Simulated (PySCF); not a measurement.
## Atomic calculation for Re⁺

Re⁺, configuration 1s2 2s2 2p6 3s2 3p6 3d10 4s2 4p6 4d10 4f14 5s2 5p6 5d5 6s1, multiplicity 7. Computed at this level: unrestricted MN15, cc-pVDZ-PP with ECP60, scalar-relativistic core potential (PySCF).

### Key numbers

| quantity | value |
| --- | --- |
| outcome | converged |
| total energy (valence electrons, under a core potential) | −78.067948 hartree |
| ⟨S²⟩ | 12.002 |
| SCF iterations | 8 |
| hardware | 1 thread of Arm Neoverse N1, 40 GiB of memory available, shared host |
| wall time | 2.3 s |

### Remarks

To bear in mind: level shift left on, which raises the virtual orbital energies.

### The input
```python
from pyscf import gto, scf, dft, mp, cc
import basis_set_exchange as bse
txt = bse.get_basis("cc-pVDZ-PP", elements=["Re"], fmt="nwchem", header=False)
cut = txt.index("\nECP")
mol = gto.M(atom="Re 0 0 0", charge=1, spin=6, symmetry="D2h",
            basis=gto.basis.parse(txt[:cut]),
            ecp={"Re": gto.basis.parse_ecp(txt[cut:])})
mf = dft.UKS(mol, xc="MN15")
mf.irrep_nelec = {'Ag': (4, 1), 'B1g': (1, 0), 'B2g': (1, 0), 'B3g': (1, 0), 'B1u': (1, 1), 'B2u': (1, 1), 'B3u': (1, 1)}
mf.kernel()
```

The script is an equivalent of what the driver set up; the driver computed the properties (radii, ⟨L²⟩, response) afterwards. It also set what the script leaves out: max_cycle = 50, level_shift = 0.1, guess = 1e. It held the occupations shell by shell, which the script's counts by irreducible representation don't always enforce.

Launched within a batch (the task file carries these settings):
```bash
OMP_NUM_THREADS=1 python <driver script> TASK.json OUT
```

### Log (extracts)
```
damping factor = 0
level_shift factor = 0.1
DIIS = <class 'pyscf.scf.diis.CDIIS'>
diis_start_cycle = 1
diis_space = 10
diis_damp = 0
SCF conv_tol = 1e-09
SCF conv_tol_grad = None
number electrons alpha = 10  beta = 4
irrep_nelec {'Ag': (4, 1), 'B1g': (1, 0), 'B2g': (1, 0), 'B3g': (1, 0), 'Au': (0, 0), 'B1u': (1, 1), 'B2u': (1, 1), 'B3u': (1, 1)}
XC functionals = MN15
    H. S. Yu, X. He, S. L. Li, and D. G. Truhlar.,  Chem. Sci. 7, 5032-5051 (2016)
    H. S. Yu, X. He, S. L. Li, and D. G. Truhlar.,  Chem. Sci. 7, 5032-5051 (2016)
alpha HOMO (Ag) = -0.0596008292106989  LUMO (B3u) = -0.0242378802818302

WARN: HOMO -0.0596008292106989 >= LUMO -0.0619752051033848

cycle= 1 E= -77.3206515112968  delta_E= -2.26  |g|= 1.31  |ddm|= 12.9
alpha HOMO (Ag) = -0.769168618638131  LUMO (B1u) = -0.30120236590783
  HOMO = -0.769168618638  LUMO = -0.683449184638  gap/eV = 2.33254
cycle= 2 E= -77.9229841058557  delta_E= -0.602  |g|= 0.601  |ddm|= 3.95
alpha HOMO (Ag) = -0.570086855918012  LUMO (B2u) = -0.140967253894202
  HOMO = -0.570086855918  LUMO = -0.228377283456  gap/eV = 9.29839
cycle= 3 E= -78.0652556962384  delta_E= -0.142  |g|= 0.0725  |ddm|= 1.48
alpha HOMO (Ag) = -0.54997142030974  LUMO (B1u) = -0.122414515285802
  HOMO = -0.54997142031  LUMO = -0.192310808622  gap/eV = 9.73244
cycle= 4 E= -78.0679356843542  delta_E= -0.00268  |g|= 0.0048  |ddm|= 0.118
alpha HOMO (Ag) = -0.552877154239586  LUMO (B3u) = -0.125009094034796
  HOMO = -0.55287715424  LUMO = -0.197973966618  gap/eV = 9.65741
cycle= 5 E= -78.0679477570976  delta_E= -1.21e-05  |g|= 0.000658  |ddm|= 0.0199
alpha HOMO (Ag) = -0.553200703614944  LUMO (B3u) = -0.12535971504497
  HOMO = -0.553200703615  LUMO = -0.198554515712  gap/eV = 9.65041
cycle= 6 E= -78.0679481540644  delta_E= -3.97e-07  |g|= 0.000106  |ddm|= 0.00186
alpha HOMO (Ag) = -0.553197056463274  LUMO (B3u) = -0.125386289727232
  HOMO = -0.553197056463  LUMO = -0.19856402082  gap/eV = 9.65006
cycle= 7 E= -78.0679481755602  delta_E= -2.15e-08  |g|= 1.77e-05  |ddm|= 0.000397
alpha HOMO (Ag) = -0.553197371300342  LUMO (B2u) = -0.125388139081966
  HOMO = -0.5531973713  LUMO = -0.198567419281  gap/eV = 9.64997
cycle= 8 E= -78.0679481761909  delta_E= -6.31e-10  |g|= 2.57e-06  |ddm|= 7.03e-05
converged SCF energy = -78.0679481761909  <S^2> = 12.002072  2S+1 = 7.0005919
```

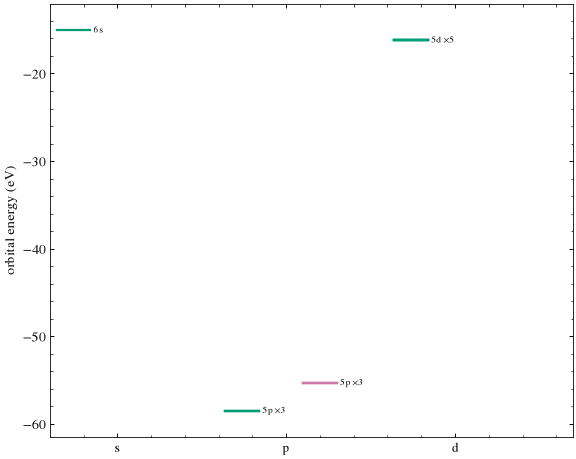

Orbital energies of the mean field, from the top down to −58.5 eV, by angular momentum, α spin at the left of each column and β at the right; ×n counts the orbitals under one label. The highest filled orbital is 6s α at −15.1 eV, the lowest empty one d β at −5.40 eV.

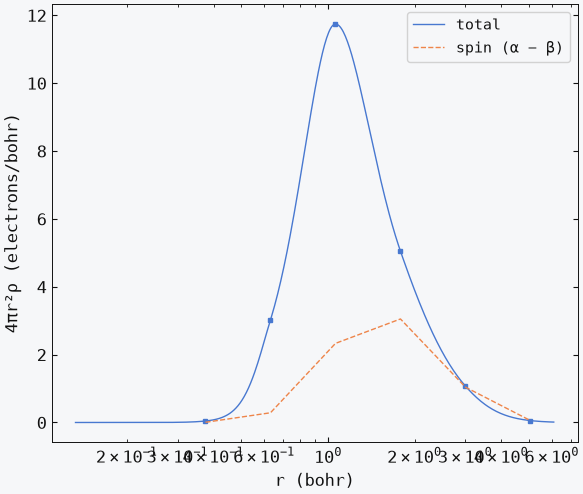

Spherically averaged radial density 4πr²ρ of the mean field (valence electrons alone, under a core potential) and its spin part; markers are the stored points, which are sparse, and the line is a monotone interpolation between them. The largest stored value is 11.7 electrons/bohr at r = 1.1 bohr. Root-mean-square radii of the shells: 5s 1.12, 5p 1.31, 5d 2.01, 6s 2.99 bohr.
